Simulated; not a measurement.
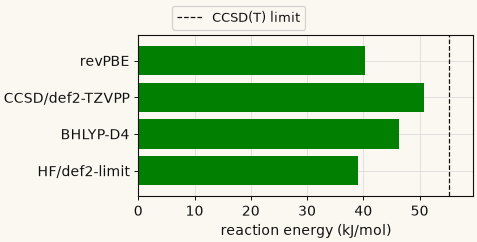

Electronic reaction energy of C₄H₆F₄ (FCCC(F)(F)CF) + CH₄O (CO) → C₃H₇FO (COCCF) + C₂H₃F₃ (FCC(F)F) (SMILES in brackets) at several levels (functionals in def2-TZVPP unless a basis is named), isolated molecules at PBE0-D4 triple-zeta geometries, minima by their frequencies, no zero-point or thermal terms. The line is frozen-core CCSD(T) at the basis limit (MP2 extrapolated from triple and quadruple zeta, plus CCSD(T) less MP2 in a smaller set). No dispersion term is added to revPBE. The distance of CCSD/def2-TZVPP to the limit includes basis error.

### Which level comes closest to the line (CCSD(T) limit), and which misses most?

Closest CCSD/def2-TZVPP (50.8 kJ/mol), against 55.2 kJ/mol; farthest HF/def2-limit (39.0 kJ/mol).

### Give the values.

| level | kJ/mol | less CCSD(T) limit |
| --- | --- | --- |
| revPBE | 40.4 | −14.8 |
| CCSD/def2-TZVPP | 50.8 | −4.4 |
| BHLYP-D4 | 46.3 | −8.8 |
| HF/def2-limit | 39.0 | −16.2 |
| CCSD(T) limit | 55.2 | 0.0 |

Known limits of this run: one conformer of each flexible molecule.
